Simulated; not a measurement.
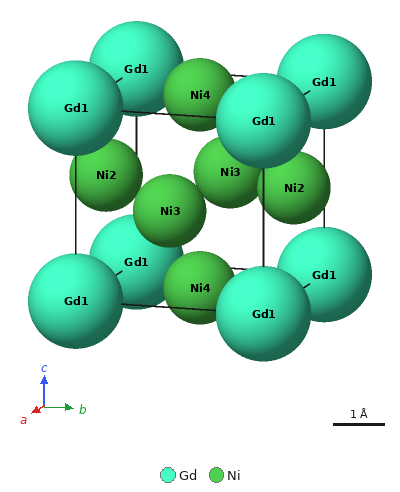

Fig. 1: The structure (spheres-only view of the cell of the calculation, set on other vectors, seen slightly off an axis; atoms are numbered from 1 in the order of the input). An atom can appear more than once, as a periodic image.

# Single-point calculation of GdNi3

The run: single-point calculation of GdNi3 (4 atoms in the cell). Method and program: DFT PBE, scalar-relativistic, plane waves, PAW, spin-polarised.

The structure was built on a prototype by a generator; it need not be a known phase. It belongs to a series of runs on one base structure; here: atom 2 (Ni) moved 0.2 A along y. Figures and captions count atoms from 1; the log counts them from 0 in places.

**The input**
```yaml
crystal:
  lattice:
    - [3.8775137746, 0.0, 0.0]
    - [0.0, 3.8775137746, 0.0]
    - [0.0, 0.0, 3.8775137746]
  atoms:
    - { symbol: Gd, position: [0.0, 0.0, 0.0], spin: 7.56 }
    - { symbol: Ni, position: [0.0, 0.5515794428, 0.5], spin: 0.14 }
    - { symbol: Ni, position: [0.5, 0.5, 0.0], spin: 0.14 }
    - { symbol: Ni, position: [0.5, 0.0, 0.5], spin: 0.14 }
basis:
  ecutwfc: 420
  ecutrho_ratio: 4
kpoints:
  mp_grid: { grid: [8, 8, 8] }
hamiltonian:
  xc: pbe
scf:
  occupations: { method: gaussian, width: 0.05 }
  lower_state_search: "off"
output:
  forces: true
  stress: true
  eigenvalues: true
  populations: true
  write_density: true
  write_potential: true
  elf: true
  volumetric_format: npy
magnetization:
  spin_polarized: true
checkpoint:
  read: start.run
  write: ck
  compress: false
  write_wavefunctions: false
  write_every: 100000
```

Machine: 2 threads of Arm Neoverse V2, 24 GiB of memory available, shared host.

Command:
```bash
dft run input.yaml --threads 2 --pin off --max-ram 2662MiB --backend cpu --events-out ev --progress --plain --runs-dir out
```

**What the program printed**
```
Warning: checkpoint.read: the run can stay near the saved state's solution: 1 site(s) moved relative to the saved geometry (max |Δs| = 5.158e-2 fractional); the SCF starts from the saved state under `checkpoint.density_extrapolation: transplant`, in force with no word given. A run without `checkpoint.read` takes nothing of the state. A lower free energy from it at the same positions (and U, V and field ramp, if any), with starting moments typed, shows a solution that this start missed, and an equal or higher one rules none out (checkpoint.read, Limitations, in the input reference)
Gd: projections on atomic orbitals take those of the free atom [Kr 4d10] 4f7 5s2 5p6 5d1 6s2, of charge +0.00 (hamiltonian.pseudopotentials.projection_atoms); the dataset's partial waves leave at most 2.5e-4 of an orbital's norm unspanned inside its sphere
Engine: dft, aarch64-unknown-linux-gnu
Pseudopotentials: kind: paw
Pseudopotential: Gd, paw, valence charge 18, recommended cutoff 420 eV (normal), Gd.paw
Pseudopotential: Ni, paw, valence charge 18, recommended cutoff 420 eV (normal), Ni.paw
Functional definition: PBE
  parameter kappa = 0.804
  parameter beta = 0.06672455060314922
  exchange = pbe_x(kappa = kappa, mu = beta*pi^2/3)
  correlation = pbe_c(beta = beta)
Crystal: 4 atoms, lattice volume = 58.299 Å³
Basis set: ecut = 420 eV, 1141 PW (Γ), exchange–correlation on 54×54×54 points (8 copies of the dense FFT grid, shifted against one another)
Bands: 48, of which v1, the nominal top of the filled ones, is band 36 counted from 1 (35 counted from 0)
Symmetry: 4 space group operations
Space group: Pmm2 (ITA 25), of the structure as read, at distance tolerance 3.9e-5 Å
Magnetic group: BNS 25.57 (UNI 155), of the structure as read, at distance tolerance 3.9e-5 Å
k-points: 125 of 512 (time reversal used)
Non-local potential: Gd, projectors of the file, l = 0: 3, l = 1: 2, l = 2: 2, l = 3: 3
Non-local potential: Ni, projectors of the file, l = 0: 3, l = 1: 2, l = 2: 3, l = 3: 1
PAW form: soft (Blöchl's): semilocal exchange-correlation on the pseudo side does not see the compensation charge
PAW one-centre angular grid: Gd, 590 points (default); XC on 64 Gauss nodes
PAW one-centre angular grid: Ni, 590 points (default); XC on 64 Gauss nodes
Initial density: read from a saved state, or passed on in memory by an earlier SCF of this step, an earlier step, the calling program or the single point that the run made first, carried with its atoms to this geometry
Starting moments: Σ|m| = 7.98 μB on 4 of 4 sites; this step starts from the density that it was given
Initial wavefunctions: pseudopotential atomic-orbital guess
Functional: x = pbe(κ = 0.804, μ = 0.2195149727645171), c = pbe(β = 0.06672455060314922)
iter 1 solved again at ethr=1.98e-4 eV; its pass at ethr=3.10e-3 eV (dr2=1.43e-1 eV) is discarded
SCF iter   1: F=—  HF=-26852.077198 eV  |F-HF|=—  |Δ(HF+E_count)|=         —  Δρ=8.72e-3 (↑6.94e-3 ↓8.72e-3)  dr2=1.43e-1  dr2_m=2.46e-3  M=7.297 μB ∫|m|=7.324 μB  β_m=0.30  ethr=1.98e-4  ⟨swp⟩=2.0  Hψ=58049  notcnv=0
preconditioner: auto → Kerker (q_TF=auto, 2.826 Å⁻¹)  [metal: Δε(μ)=0.002 eV  Ē_g=8.278 eV  σ=0.050 eV  W_gap=0.03  n_scr=26 (ndim 8)  ℏωp=33.0 eV  f_vac=0.000  D(μ)=4.21/eV (n_scr^D=32)]
spin=Collinear: Kerker preconditioning applied to the charge; magnetization (m = ρ↑ − ρ↓) channel mixes plain (no charge-response kernel on spin).
SCF iter   2: F=—  HF=-26852.068392 eV  |F-HF|=—  |Δ(HF+E_count)|=   8.81e-3  Δρ=6.87e-3 (↑5.90e-3 ↓6.87e-3)  dr2=9.80e-2  dr2_m=9.78e-4  M=7.309 μB ∫|m|=7.333 μB  β_m=0.45  ethr=1.98e-4  ⟨swp⟩=2.0  Hψ=14946  notcnv=0
SCF iter   3: F=—  HF=-26852.064699 eV  |F-HF|=—  |Δ(HF+E_count)|=   3.69e-3  Δρ=9.18e-3 (↑7.12e-3 ↓9.18e-3)  dr2=1.41e-1  dr2_m=1.83e-3  M=7.283 μB ∫|m|=7.309 μB  β_m=0.20  ethr=1.36e-4  ⟨swp⟩=2.2  Hψ=17405  notcnv=0
SCF iter   4: F=—  HF=-26852.053745 eV  |F-HF|=—  |Δ(HF+E_count)|=   1.10e-2  Δρ=2.90e-3 (↑2.03e-3 ↓2.90e-3)  dr2=1.99e-2  dr2_m=4.76e-4  M=7.285 μB ∫|m|=7.310 μB  β_m=0.30  ethr=1.36e-4  ⟨swp⟩=2.0  Hψ=15013  notcnv=0  defer=32
SCF iter   5: F=—  HF=-26852.049015 eV  |F-HF|=—  |Δ(HF+E_count)|=   4.73e-3  Δρ=1.26e-3 (↑1.20e-3 ↓1.26e-3)  dr2=8.90e-4  dr2_m=8.37e-5  M=7.285 μB ∫|m|=7.308 μB  β_m=0.50  ethr=2.76e-5  ⟨swp⟩=2.0  Hψ=20271  notcnv=0  defer=148
SCF iter   6: F=—  HF=-26852.049178 eV  |F-HF|=—  |Δ(HF+E_count)|=   1.62e-4  Δρ=1.04e-3 (↑8.07e-4 ↓1.04e-3)  dr2=1.47e-3  dr2_m=3.89e-5  M=7.282 μB ∫|m|=7.305 μB  β_m=0.50  ethr=1.24e-6  ⟨swp⟩=2.1  Hψ=20876  notcnv=0  defer=148
SCF iter   7: F=—  HF=-26852.049190 eV  |F-HF|=—  |Δ(HF+E_count)|=   1.29e-5  Δρ=1.08e-3 (↑8.33e-4 ↓1.08e-3)  dr2=1.57e-3  dr2_m=3.46e-5  M=7.280 μB ∫|m|=7.302 μB  β_m=0.38  ethr=1.24e-6  ⟨swp⟩=2.0  Hψ=14876  notcnv=0  defer=148
SCF iter   8: F=—  HF=-26852.049119 eV  |F-HF|=—  |Δ(HF+E_count)|=   7.17e-5  Δρ=4.56e-4 (↑3.63e-4 ↓4.56e-4)  dr2=2.43e-4  dr2_m=1.47e-5  M=7.280 μB ∫|m|=7.302 μB  β_m=0.62  ethr=1.24e-6  ⟨swp⟩=1.0  Hψ=11952  notcnv=0  defer=148
SCF iter   9: F=—  HF=-26852.049111 eV  |F-HF|=—  |Δ(HF+E_count)|=   7.31e-6  Δρ=1.78e-4 (↑1.15e-4 ↓1.78e-4)  dr2=1.76e-5  dr2_m=6.92e-6  M=7.278 μB ∫|m|=7.300 μB  β_m=0.68  ethr=3.38e-7  ⟨swp⟩=1.0  Hψ=11779  notcnv=0  defer=148
SCF iter  10: F=—  HF=-26852.049102 eV  |F-HF|=—  |Δ(HF+E_count)|=   9.93e-6  Δρ=1.37e-4 (↑3.13e-5 ↓1.37e-4)  dr2=7.95e-6  dr2_m=2.62e-6  M=7.277 μB ∫|m|=7.298 μB  β_m=0.84  ethr=2.45e-8  ⟨swp⟩=2.1  Hψ=18271  notcnv=0  defer=148
SCF iter  11: F=—  HF=-26852.049111 eV  |F-HF|=—  |Δ(HF+E_count)|=   9.94e-6  Δρ=3.18e-4 (↑2.17e-4 ↓3.18e-4)  dr2=1.15e-4  dr2_m=1.65e-6  M=7.277 μB ∫|m|=7.298 μB  β_m=0.84  ethr=1.10e-8  ⟨swp⟩=2.0  Hψ=20777  notcnv=0  defer=148
SCF iter  12: F=—  HF=-26852.049103 eV  |F-HF|=—  |Δ(HF+E_count)|=   8.90e-6  Δρ=1.08e-4 (↑9.29e-5 ↓1.08e-4)  dr2=1.83e-5  dr2_m=1.87e-7  M=7.276 μB ∫|m|=7.297 μB  β_m=0.63  ethr=1.10e-8  ⟨swp⟩=2.0  Hψ=20718  notcnv=0  defer=148
SCF iter  13: F=—  HF=-26852.049102 eV  |F-HF|=—  |Δ(HF+E_count)|=   6.34e-7  Δρ=8.03e-5 (↑4.92e-5 ↓8.03e-5)  dr2=7.11e-6  dr2_m=2.14e-7  M=7.275 μB ∫|m|=7.296 μB  β_m=0.51  ethr=1.10e-8  ⟨swp⟩=2.0  Hψ=14457  notcnv=0  defer=148
SCF iter  14: F=—  HF=-26852.049102 eV  |F-HF|=—  |Δ(HF+E_count)|=   3.48e-7  Δρ=2.13e-5 (↑1.44e-5 ↓2.13e-5)  dr2=5.05e-7  dr2_m=2.30e-8  M=7.275 μB ∫|m|=7.296 μB  β_m=0.69  ethr=9.87e-9  ⟨swp⟩=1.0  Hψ=11645  notcnv=0  defer=148
SCF iter  15: F=-26852.049101 eV  HF=-26852.049102 eV  |F-HF|=6.80e-8  |Δ(HF+E_count)|=   1.32e-8  Δρ=8.04e-6 (↑5.15e-6 ↓8.04e-6)  dr2=7.39e-8  dr2_m=3.49e-9  M=7.275 μB ∫|m|=7.296 μB  ethr=1.39e-10  ⟨swp⟩=9.1  Hψ=82789  notcnv=0
SCF 1 converged in 15 iterations: F = -26852.049101 eV  dr2 = 7.39e-8
  greatest PAW one-centre occupation: 1.001 electrons in one spin orbital (limit 2), on the Ni atom at site 1 (counted from 0), in its partial waves of l = 1
```

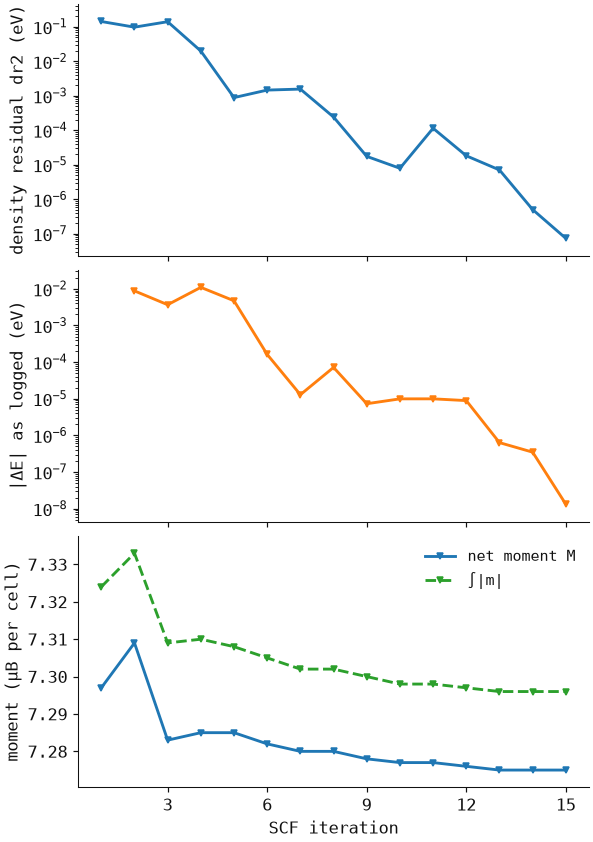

Fig. 2: Convergence of the self-consistent field: density residual dr2, size of the energy change and magnetic moment against the SCF iteration. The residual comes down, with one marked jump up, by a factor of about 15, at step 11. The net moment stays at 7.3 μB per cell.

```
SCF converged after 15 iterations
Magnetization: 7.2752 μB (39.6376 up, 32.3624 down)
Absolute magnetization: 7.2964 μB (∫|ρ↑−ρ↓|, with the PAW one-centre terms)
Spin contamination: 0.0155 ħ² per cell (⟨S²⟩ above its minimum at these occupations)
Per-site moments (μB) at R_I (Å): [(6.84084311816364, 1.0742480340864522), (0.09677907735321524, 1.0742480340864522), (0.09995129558756166, 1.1309992172176113), (0.10580559973956268, 1.0742480340864522)]
Free energy (F): -26852.049101 eV
Harris-Foulkes:  -26852.049102 eV  (|F-HF|=6.80e-8)
Internal energy: -26852.043596 eV  (E = F + TS)
E sigma→0 (E₀):  -26852.046349 eV
Entropy (-TS):   -0.005505 eV (-1.376 meV/atom)
Fermi energy:    16.651689 eV
--- Per-component energies (eV) ---
  E_band       = -829.895937
  E_kinetic    = 1261.963807
  E_local      = -12925.836481  (includes V_loc(G=0)·N_el)
  E_nonlocal   = 2209.713273
  E_hartree    = 5456.811068
  E_xc         = -488.283984
  E_vxc        = -581.776701  (∫ρ·V_xc dr)
  E_paw        = -11353.279422  (= ΣΔE_a)
  E_vpaw       = -1707.573710  (= ΣTr[D̂ρ^β])
  E_aug_tail   = 0.001641  (compensation charges beyond the density's cutoff)
  E_ewald      = -11013.133498
  E_smearing   = -0.005505  (= −TS)
  E_closure    = -0.000000  (closes the sum)
  Σ components = -26852.049101   (vs F -26852.049101, Δ=0.00e0)
--- Forces (eV/Å), atoms counted from 1 ---
  atom   1  Gd     0.00000000     0.85846485     0.00000000
  atom   2  Ni     0.00000000    -1.20836939     0.00000000
  atom   3  Ni     0.00000000     0.14901353     0.00000000
  atom   4  Ni     0.00000000     0.20090395     0.00000000
  max |Σ_I F_I| component: 1.29e-5 eV/Å
--- Stress (GPa, compression-positive) ---
        0.849408       0.000000       0.000000
        0.000000       0.854253       0.000000
        0.000000       0.000000       1.245592
  P = ⅓ Tr σ = 0.9831 GPa (9.831 kbar)
--- Band table (eV; the first three rows and the last of 250) ---
  k-point 0 ↑: bands = ["-85.9501", "-85.9396", "-85.9159", "-46.3937", "-46.3861", "-46.3831", "-46.3723", "-46.3567", "-46.3464", "-46.2999", "-46.2979", "-46.2783", "-26.9358", "-4.4653", "-4.4558", "-4.4442", "9.7359", "12.8694", "12.9066", "13.5529", "13.5565", "13.5577", "13.5787", "13.5805", "13.5841", "13.5936", "13.8849", "13.9087", "13.9137", "13.9568", "15.3674", "15.3685", "15.4178", "16.1422", "16.1970", "16.3903", "16.5994", "16.6070", "16.6260", "19.1817", "19.3390", "20.0911", "20.1033", "20.2980", "22.4925", "22.5465", "22.5641", "26.6184"]
  k-point 1 ↑: bands = ["-85.9501", "-85.9396", "-85.9159", "-46.3931", "-46.3858", "-46.3828", "-46.3722", "-46.3563", "-46.3460", "-46.3007", "-46.2985", "-46.2791", "-26.9339", "-4.5089", "-4.4551", "-4.4439", "9.9499", "12.9631", "12.9986", "13.5423", "13.5484", "13.5654", "13.5679", "13.5727", "13.5733", "13.5919", "13.9523", "13.9877", "14.0002", "14.0272", "15.3203", "15.4202", "15.4675", "16.1151", "16.1823", "16.3305", "16.4392", "16.4862", "16.6132", "18.3682", "19.2635", "19.8383", "19.9309", "20.6019", "22.5141", "22.7216", "22.8032", "26.1496"]
  k-point 2 ↑: bands = ["-85.9499", "-85.9395", "-85.9161", "-46.3919", "-46.3850", "-46.3821", "-46.3718", "-46.3553", "-46.3448", "-46.3025", "-46.3002", "-46.2812", "-26.9295", "-4.6119", "-4.4537", "-4.4432", "10.5507", "13.1463", "13.2301", "13.5038", "13.5347", "13.5457", "13.5492", "13.5654", "13.5824", "13.6049", "14.1527", "14.1596", "14.2104", "14.2725", "15.1816", "15.5538", "15.5946", "15.9973", "16.0086", "16.0648", "16.1882", "16.2896", "16.6057", "17.0763", "19.0598", "19.2376", "19.3618", "21.0931", "22.4718", "23.3941", "23.4543", "24.8802"]
  k-point 124 ↓: bands = ["-85.8335", "-85.8158", "-85.7988", "-46.3007", "-46.2996", "-46.2790", "-46.2478", "-46.2394", "-46.2336", "-46.2053", "-46.1419", "-46.1267", "-23.8764", "-2.5347", "-2.5228", "-2.5122", "12.9372", "12.9415", "12.9788", "14.2728", "15.1641", "15.1849", "15.2245", "15.5478", "15.5774", "15.5912", "15.5916", "15.6793", "16.1752", "16.5472", "16.5854", "16.6298", "18.4557", "18.4721", "18.5056", "18.5314", "18.5516", "18.5878", "18.7460", "18.7551", "18.7600", "19.1441", "19.5334", "19.5336", "19.5344", "23.9816", "24.0395", "26.7325"]
--- Löwdin populations: 4 sites ---
  site symbol       q [e]    m [muB]
     0     Gd     18.5055     7.0052
     1     Ni     17.6668     0.0919
     2     Ni     17.6702     0.0935
     3     Ni     17.6666     0.1007
  spilling = 0.006818 (of n_electrons = 72.000000)
```

**File populations.tsv**
```
# site	symbol	l	j	q_up	q_dn
# orbitals = lowdin
# n_electrons = 72.000000
# spilling = 0.006818
# projection_atom_Gd: [Kr 4d10] 4f7 5s2 5p6 5d1 6s2
0	Gd	0_5S	-	0.981268	0.984260
0	Gd	0_6S	-	0.404916	0.378208
0	Gd	1_5P	-	2.984192	2.972130
0	Gd	2_5D	-	1.395027	1.244419
0	Gd	3_4F	-	6.989975	0.171113
1	Ni	0_3S	-	0.993938	0.993785
1	Ni	0_4S	-	0.375306	0.378305
1	Ni	1_3P	-	2.995588	2.995178
1	Ni	2_3D	-	4.514505	4.420144
2	Ni	0_3S	-	0.994230	0.994089
2	Ni	0_4S	-	0.375844	0.379181
2	Ni	1_3P	-	2.995839	2.995458
2	Ni	2_3D	-	4.515986	4.419622
3	Ni	0_3S	-	0.994208	0.994070
3	Ni	0_4S	-	0.376460	0.379064
3	Ni	1_3P	-	2.995865	2.995460
3	Ni	2_3D	-	4.517102	4.414389
```

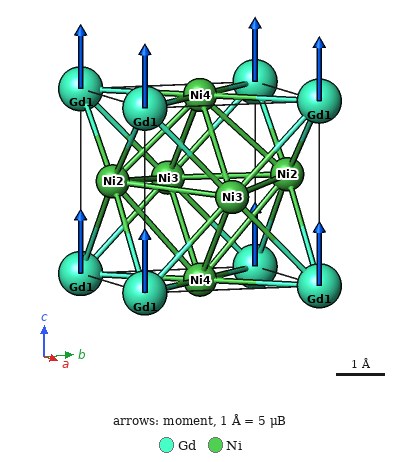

Fig. 3: Magnetic moments of the sites as blue arrows (ball-and-stick view of the cell of the calculation, set on other vectors, seen slightly off an axis; atoms are numbered from 1 in the order of the input); small moments hardly show. The run is collinear, so the axis drawn is arbitrary. Site moments: Gd1 (6.84 μB); Ni4 (0.11 μB); Ni2, Ni3 (0.10 μB). They are counted near the atoms and needn't add up to the moment of the cell.

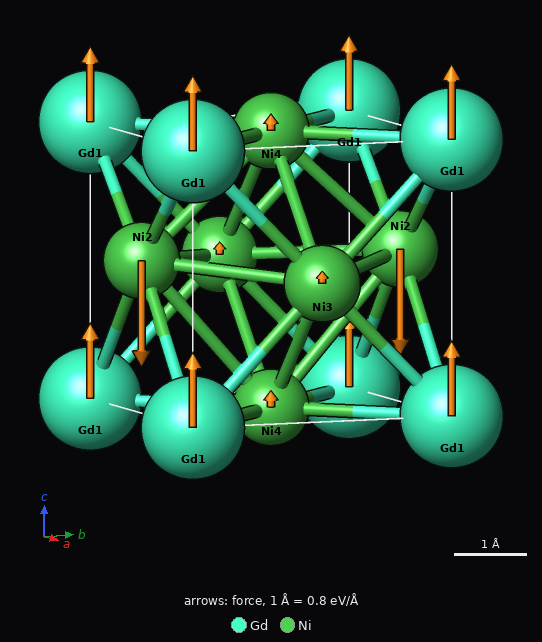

Fig. 4: Forces on the atoms as orange arrows (ball-and-stick view of the cell of the calculation, set on other vectors, seen slightly off an axis; atoms are numbered from 1 in the order of the input). The largest act on Ni2 (1.21 eV/Å); Gd1 (0.86 eV/Å). The geometry is not a stationary point of this energy.

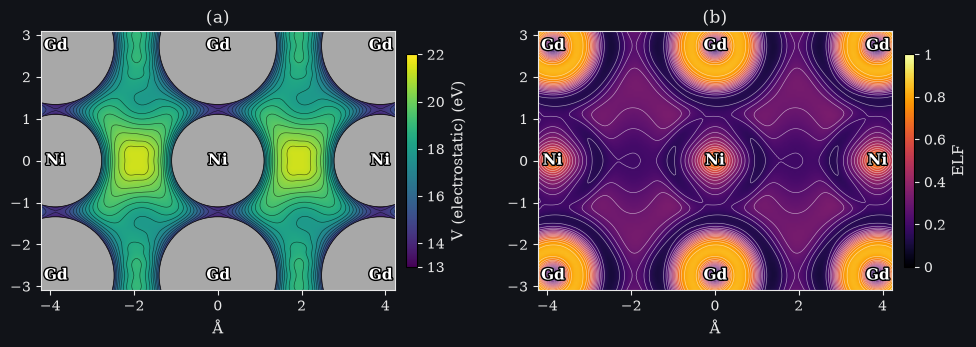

Fig. 5: (a) electrostatic potential (local pseudopotential plus Hartree) felt by an electron; (b) electron localisation function on the (110) plane of the conventional cell. Grey discs, where drawn, cover atomic cores. Gd–Ni (2.74 Å): the ELF is about 0.15 at the midpoint (no localised pair between them). The strong features right at Gd and Ni lie inside the PAW spheres (semicore, d or f shells) and say nothing about bonding. Outside the cores the potential energy rises away from the atoms and is highest about 1.9 Å from the nearest atoms; outside the discs it spans about 7 eV, and its zero is arbitrary. In a PAW calculation such maps are meaningful between the atoms, not at the nuclei.

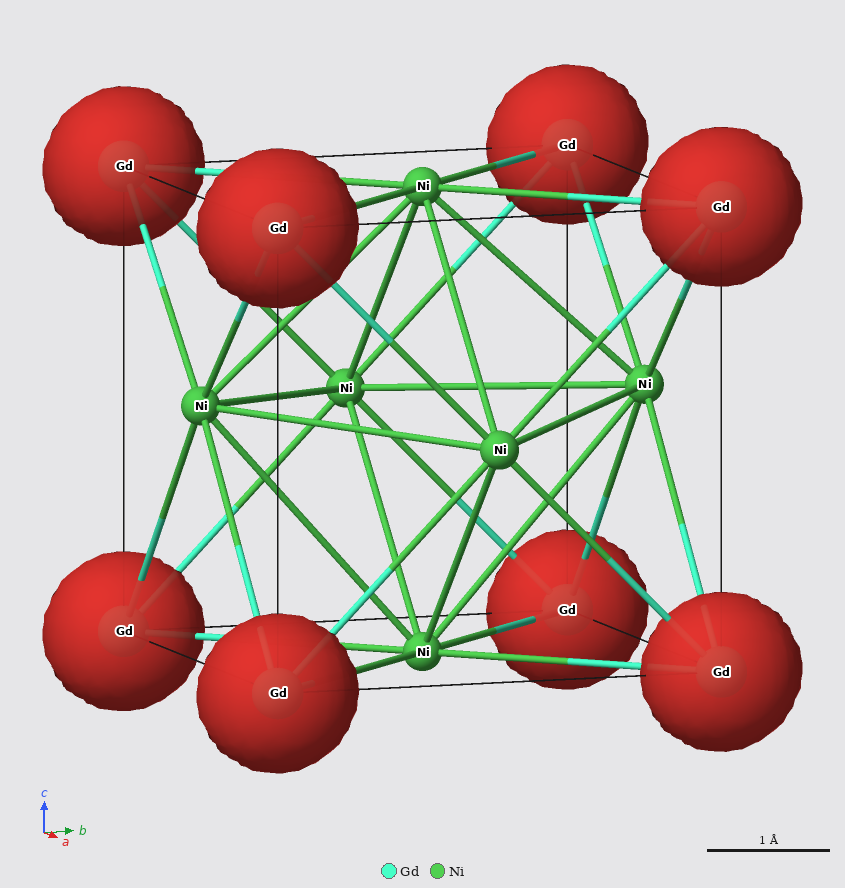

Fig. 6: Isosurface of the magnetisation density (up minus down) at +1.5 e/Å³ (red), seen slightly off an axis. Sticks mark near contacts. The outline is the cell set on symmetry axes. The cell of the calculation (4 atoms) carries 7.3 μB net.

**Results in brief**

- outcome: converged
- space group (tolerance 0.01 Å): Pmm2 (25)
- electrons treated: 72
- free energy: −26852.0491 eV
- Fermi energy: 16.652 eV
- gap on the k-point mesh: none (metallic)
- net moment of the cell: 7.28 μB
- integrated absolute moment: 7.30 μB
- pressure: 0.98 GPa
- largest force (length of the vector): 1.208 eV/Å
- wall time: 67 s (CPU time 2.2 min)
- peak memory: 0.69 GiB
